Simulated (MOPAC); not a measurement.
## Property calculation, with input and output: TiN₃H₆F (part 1 of 2)

System: TiN₃H₆F.
Method: PM6-D3H4X, closed shell, dispersion D3H4X (MOPAC 23.2.5).

The geometry was optimised with PM6-D3H4X.

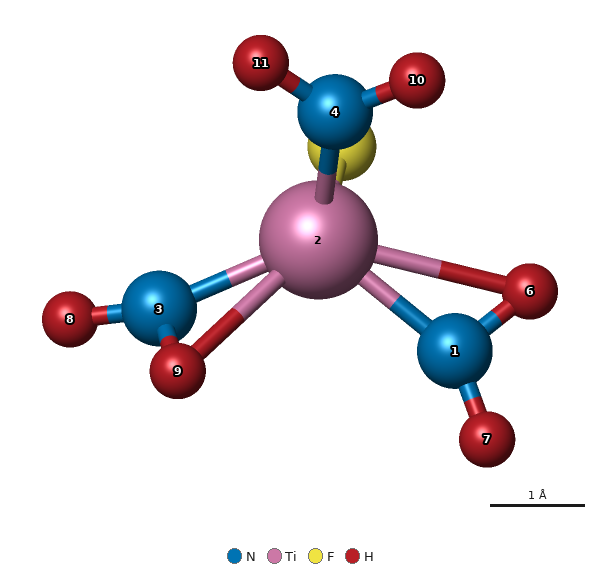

Figure 1. The input geometry (ball-and-stick view, seen at a tilt; atoms are numbered from 1 in the order of the input). Sticks mark near contacts. Bond lengths as drawn: F–Ti 1.84 Å, H–N 1.02 to 1.07 Å, H–Ti 2.21 to 2.33 Å and N–Ti 1.85 to 1.92 Å.

## Input (fh6n3ti.mop)
```
VECTORS 1SCF LOCALIZE BONDS PM6-D3H4X AUX(PRECISION=6) THREADS=1
FH6N3Ti properties
[NH2][Ti]([NH2])([NH2])[F]
N     -1.617130 1     0.793216 1     0.343608 1
Ti     0.201202 1     0.314914 1     0.362550 1
N      0.700595 1    -1.106768 1     1.439856 1
N      0.865525 1     0.106204 1    -1.428220 1
F      1.101094 1     1.839770 1     0.878476 1
H     -1.577624 1     1.751384 1    -0.108547 1
H     -2.578359 1     0.565768 1     0.588447 1
H      1.269801 1    -1.572332 1     2.141802 1
H     -0.089159 1    -1.751215 1     1.100061 1
H      0.495671 1     0.556823 1    -2.273759 1
H      1.679914 1    -0.473078 1    -1.672704 1
```

Hardware: 1 thread of Arm Neoverse N1, 90 GiB of memory available, shared host.

Run as:
```bash
mopac fh6n3ti.mop
```

## The program's output
```
MOPAC v23.2.5
PM6-D3H4X CALCULATION RESULTS

 *  PM6-D3H4   - CORRECT DISPERSION AND HYDROGEN BOND TERMS USING THE D3H4 METHOD
 *  1SCF       - DO 1 SCF AND THEN STOP
 *  THREADS=1  - MULTI-THREADING NOT USED
 *  AUX        - OUTPUT AUXILIARY INFORMATION
 *  VECTORS    - FINAL EIGENVECTORS TO BE PRINTED
 *  BONDS      - FINAL BOND-ORDER MATRIX TO BE PRINTED
 *  LOCALIZE   - LOCALIZED ORBITALS TO BE PRINTED
VECTORS 1SCF LOCALIZE BONDS PM6-D3H4X AUX(PRECISION=6) THREADS=1
 FH6N3Ti properties
 [NH2][Ti]([NH2])([NH2])[F]
   ATOM   CHEMICAL          X               Y               Z
  NUMBER   SYMBOL      (ANGSTROMS)     (ANGSTROMS)     (ANGSTROMS)

     1       N         -1.61713000  *   0.79321600  *   0.34360800  *
     2      Ti          0.20120200  *   0.31491400  *   0.36255000  *
     3       N          0.70059500  *  -1.10676800  *   1.43985600  *
     4       N          0.86552500  *   0.10620400  *  -1.42822000  *
     5       F          1.10109400  *   1.83977000  *   0.87847600  *
     6       H         -1.57762400  *   1.75138400  *  -0.10854700  *
     7       H         -2.57835900  *   0.56576800  *   0.58844700  *
     8       H          1.26980100  *  -1.57233200  *   2.14180200  *
     9       H         -0.08915900  *  -1.75121500  *   1.10006100  *
    10       H          0.49567100  *   0.55682300  *  -2.27375900  *
    11       H          1.67991400  *  -0.47307800  *  -1.67270400  *

          CARTESIAN COORDINATES

    NO.       ATOM           X           Y           Z

     1         N         -1.6171      0.7932      0.3436
     2        Ti          0.2012      0.3149      0.3626
     3         N          0.7006     -1.1068      1.4399
     4         N          0.8655      0.1062     -1.4282
     5         F          1.1011      1.8398      0.8785
     6         H         -1.5776      1.7514     -0.1085
     7         H         -2.5784      0.5658      0.5884
     8         H          1.2698     -1.5723      2.1418
     9         H         -0.0892     -1.7512      1.1001
    10         H          0.4957      0.5568     -2.2738
    11         H          1.6799     -0.4731     -1.6727

           Empirical Formula: H6 N3 Ti F  =    11 atoms

      MOLECULAR POINT GROUP   :   C1

      RHF CALCULATION, NO. OF DOUBLY OCCUPIED LEVELS = 16

 -------------------------------------------------------------------------------
 VECTORS 1SCF LOCALIZE BONDS PM6-D3H4X AUX(PRECISION=6) THREADS=1
 FH6N3Ti properties
 [NH2][Ti]([NH2])([NH2])[F]

     1SCF WAS SPECIFIED, SO BFGS WAS NOT USED
     SCF FIELD WAS ACHIEVED

                              PM6-D3H4X CALCULATION

          FINAL HEAT OF FORMATION =       -106.39873 KCAL/MOL =    -445.17230 KJ/MOL

          COSMO AREA              =        125.13 SQUARE ANGSTROMS
          COSMO VOLUME            =        114.88 CUBIC ANGSTROMS

          IONIZATION POTENTIAL    =          9.665161 EV
          HOMO LUMO ENERGIES (EV) =         -9.665 -0.683
          NO. OF FILLED LEVELS    =         16
          MOLECULAR WEIGHT        =        114.9659         POINT GROUP:  C1

          MOLECULAR DIMENSIONS (Angstroms)

            Atom       Atom       Distance
            H    10    H     8     4.96284
            H     7    H    11     4.84886
            H     9    F     5     3.45598

          SCF CALCULATIONS        =          1

          WALL-CLOCK TIME         =      0.016 SECONDS
          COMPUTATION TIME        =      0.019 SECONDS

   ATOM   CHEMICAL          X               Y               Z
  NUMBER   SYMBOL      (ANGSTROMS)     (ANGSTROMS)     (ANGSTROMS)

     1       N         -1.61713000  *   0.79321600  *   0.34360800  *
     2      Ti          0.20120200  *   0.31491400  *   0.36255000  *
     3       N          0.70059500  *  -1.10676800  *   1.43985600  *
     4       N          0.86552500  *   0.10620400  *  -1.42822000  *
     5       F          1.10109400  *   1.83977000  *   0.87847600  *
     6       H         -1.57762400  *   1.75138400  *  -0.10854700  *
     7       H         -2.57835900  *   0.56576800  *   0.58844700  *
     8       H          1.26980100  *  -1.57233200  *   2.14180200  *
     9       H         -0.08915900  *  -1.75121500  *   1.10006100  *
    10       H          0.49567100  *   0.55682300  *  -2.27375900  *
    11       H          1.67991400  *  -0.47307800  *  -1.67270400  *

                             CARTESIAN COORDINATES

   1    N       -1.617130000     0.793216000     0.343608000
   2   Ti        0.201202000     0.314914000     0.362550000
   3    N        0.700595000    -1.106768000     1.439856000
   4    N        0.865525000     0.106204000    -1.428220000
   5    F        1.101094000     1.839770000     0.878476000
   6    H       -1.577624000     1.751384000    -0.108547000
   7    H       -2.578359000     0.565768000     0.588447000
   8    H        1.269801000    -1.572332000     2.141802000
   9    H       -0.089159000    -1.751215000     1.100061000
  10    H        0.495671000     0.556823000    -2.273759000
  11    H        1.679914000    -0.473078000    -1.672704000

           Empirical Formula: H6 N3 Ti F  =    11 atoms

      MOLECULAR POINT GROUP   :   C1

                EIGENVECTORS

   Root No.       8         9        10        11        12        13        14        15

                 8 A       9 A      10 A      11 A      12 A      13 A      14 A      15 A

               -14.185   -14.073   -13.752   -13.675   -13.200   -12.233   -11.251   -10.691

  S   N    1    0.1028   -0.0881    0.1244    0.0495   -0.0747    0.1785   -0.0213   -0.0160
  Px  N    1    0.2498   -0.2705    0.3222    0.1934   -0.1870    0.3066    0.0561    0.0347
  Py  N    1   -0.2057    0.1280   -0.2209   -0.0703    0.2462   -0.2133    0.2451    0.2721
  Pz  N    1   -0.0061    0.0500    0.0231    0.1349   -0.1518    0.1376    0.3353    0.5973
  S  Ti    2    0.0125   -0.0024    0.0127   -0.0136    0.0072    0.1065   -0.0149    0.0028
  Px Ti    2    0.0123    0.0516   -0.1132   -0.1364    0.0983    0.0096   -0.0386    0.1202
  Py Ti    2   -0.0693   -0.0517   -0.0708    0.0333   -0.0283    0.0311    0.1422    0.0331
  Pz Ti    2   -0.0102    0.0669    0.0929   -0.1002   -0.0903    0.0210    0.2260    0.0573
  x2 Ti    2    0.3038   -0.1274    0.1851    0.0511    0.0357    0.0679    0.0398   -0.0445
  xz Ti    2   -0.0132    0.0138    0.1298   -0.3048   -0.0373   -0.0973   -0.2583   -0.2568
  z2 Ti    2   -0.0294    0.2624    0.0146    0.0840    0.2620    0.0884    0.1343   -0.1886
  yz Ti    2   -0.2538   -0.0810    0.2110    0.1045    0.0868   -0.0496   -0.1859    0.1153
  xy Ti    2   -0.0637   -0.2618   -0.0411   -0.0477    0.1229   -0.0205    0.1337   -0.2370
  S   N    3    0.0669    0.1246   -0.0194   -0.1448   -0.0353    0.1805   -0.0208    0.0168
  Px  N    3   -0.0183    0.0337   -0.0957   -0.0796   -0.1285    0.0007   -0.3913    0.3011
  Py  N    3    0.2043    0.4043   -0.0774   -0.4257   -0.1216    0.3840    0.1808   -0.1602
  Pz  N    3   -0.0837   -0.1265   -0.0327    0.1900    0.0528   -0.0519    0.4634   -0.3833
  S   N    4   -0.0067    0.0412   -0.0080    0.0885    0.1491    0.1954   -0.0587    0.0040
  Px  N    4    0.0556   -0.0605   -0.0787   -0.1488   -0.1804   -0.1180    0.3176   -0.0105
  Py  N    4    0.0802   -0.0372   -0.0871    0.0611    0.0235    0.1128    0.2353    0.1935
  Pz  N    4    0.0074    0.1382   -0.1364    0.2923    0.4722    0.4262   -0.1191   -0.0155
  S   F    5    0.0657    0.0542    0.0181    0.0376    0.0009    0.0153   -0.0117   -0.0029
  Px  F    5    0.7285   -0.0615    0.0098   -0.1098    0.4209   -0.3704    0.0094    0.1516
  Py  F    5    0.2448    0.4869   -0.1850    0.5656   -0.3661   -0.2802   -0.0796   -0.1601
  Pz  F    5   -0.1494    0.4305    0.7526   -0.0119    0.1583   -0.1735    0.1204    0.0568
  S   H    6   -0.1121    0.0344   -0.1265   -0.0670    0.1932   -0.1368    0.0728   -0.0192
  S   H    7   -0.1123    0.1548   -0.1472   -0.0848    0.0345   -0.1043   -0.0334    0.0374
  S   H    8   -0.0993   -0.1486   -0.0386    0.1628    0.0020   -0.1036    0.0091   -0.0117
  S   H    9   -0.0460   -0.1592    0.1124    0.1608    0.1119   -0.1282    0.0084   -0.0149
  S   H   10    0.0073   -0.0734    0.0728   -0.0916   -0.1957   -0.1428    0.0385    0.0988
  S   H   11    0.0008   -0.0310    0.0060   -0.1468   -0.1546   -0.1403    0.0901   -0.1040

   Root No.      16        17        18        19        20        21        22        23

                16 A      17 A      18 A      19 A      20 A      21 A      22 A      23 A

                -9.665    -0.683    -0.395    -0.122     0.195     0.524     0.820     3.520

  S   N    1   -0.0232   -0.0118   -0.0553   -0.0529   -0.0785   -0.2055    0.0702    0.1730
  Px  N    1   -0.0913   -0.0085   -0.0302   -0.0120   -0.1063   -0.1239    0.0019   -0.0847
  Py  N    1   -0.1369   -0.0026    0.0831    0.1975    0.0147    0.0205   -0.1155    0.1066
  Pz  N    1   -0.3279   -0.0202    0.1347    0.1842   -0.2492   -0.0932   -0.2213   -0.0635
  S  Ti    2   -0.0063    0.9600    0.2321    0.0103    0.0136    0.0733    0.0552   -0.0071
  Px Ti    2    0.1098   -0.0208    0.0731    0.0021    0.0849    0.0994   -0.0458    0.2170
  Py Ti    2    0.0691   -0.0114    0.1039   -0.0915   -0.1287    0.0605    0.0444   -0.3588
  Pz Ti    2   -0.0880   -0.0065    0.0378    0.0325    0.1021   -0.0180    0.1189    0.2324
  x2 Ti    2    0.1126   -0.1523    0.3912    0.4927    0.2965    0.4905    0.0094   -0.0182
  xz Ti    2   -0.0374   -0.0668    0.4890    0.0494   -0.3768   -0.1941   -0.5091   -0.0198
  z2 Ti    2   -0.1316   -0.1167    0.4024    0.0624   -0.2133   -0.2754    0.6292    0.0160
  yz Ti    2   -0.2286   -0.0282    0.2683   -0.1789    0.6554   -0.3926   -0.0952   -0.0332
  xy Ti    2    0.0607    0.1130   -0.2909    0.6518    0.0515   -0.4388   -0.0761   -0.0339
  S   N    3   -0.0238   -0.0362   -0.0042    0.0612    0.1958   -0.0709    0.0134   -0.3917
  Px  N    3    0.1438    0.0178   -0.0740    0.1880   -0.0736   -0.1251    0.1547    0.1378
  Py  N    3   -0.1622    0.0027   -0.1062   -0.0163    0.2120   -0.0528   -0.1328    0.3289
  Pz  N    3   -0.1856    0.0249   -0.0278   -0.2196    0.0553    0.1089   -0.2190   -0.0244
  S   N    4    0.0150   -0.0066   -0.0611    0.0096   -0.0446    0.0197   -0.2288    0.0355
  Px  N    4    0.4431   -0.0111    0.1665   -0.1044    0.0391   -0.2055    0.0083    0.0103
  Py  N    4    0.6004   -0.0221    0.1712   -0.1499    0.0965   -0.2258   -0.1033    0.0270
  Pz  N    4    0.1699   -0.0163   -0.0068   -0.0305   -0.0447   -0.0178   -0.1781   -0.0086
  S   F    5   -0.0073   -0.0228    0.0221   -0.0179   -0.0213    0.0745    0.0606    0.0234
  Px  F    5   -0.1486    0.0668   -0.0863   -0.1737   -0.0079   -0.1618   -0.0277   -0.0490
  Py  F    5    0.0177    0.0495    0.0361    0.1564    0.0986   -0.1452   -0.1389    0.0113
  Pz  F    5    0.2463    0.0728   -0.2288    0.0452   -0.0724    0.0378   -0.0651   -0.0431
  S   H    6    0.0086    0.0255   -0.0504    0.1533    0.0974    0.0267    0.0080   -0.1335
  S   H    7    0.0219    0.0170    0.0689   -0.0466   -0.0059    0.1442   -0.0673   -0.1747
  S   H    8    0.0126    0.0637   -0.0756   -0.0453   -0.1198    0.0113   -0.0140    0.3507
  S   H    9    0.0258   -0.0315    0.1800    0.0173   -0.0425    0.0684   -0.0263    0.4987
  S   H   10   -0.0207    0.0163    0.0080   -0.0347    0.1413    0.0312    0.0966    0.0290
  S   H   11   -0.0104    0.0112    0.0584    0.0216   -0.1024   -0.0496    0.1193   -0.0726

              NET ATOMIC CHARGES AND DIPOLE CONTRIBUTIONS

  ATOM NO.   TYPE          CHARGE      No. of ELECS.   s-Pop       p-Pop       d-Pop
    1          N          -0.534570        5.5346     1.54810     3.98647
    2         Ti           0.592273        3.4077     0.02552     0.72962     2.65259
    3          N          -0.505438        5.5054     1.55076     3.95468
    4          N          -0.542662        5.5427     1.53929     4.00337
    5          F          -0.418017        7.4180     1.93618     5.48184
    6          H           0.247857        0.7521     0.75214
    7          H           0.228701        0.7713     0.77130
    8          H           0.236962        0.7630     0.76304
    9          H           0.245259        0.7547     0.75474
   10          H           0.222596        0.7774     0.77740
   11          H           0.227038        0.7730     0.77296
 DIPOLE           X         Y         Z       TOTAL
 POINT-CHG.    -2.451    -3.491    -1.392     4.487
 HYBRID        -0.244    -0.001    -0.224     0.332
 SUM           -2.695    -3.492    -1.616     4.698

          ATOMIC ORBITAL ELECTRON POPULATIONS
```
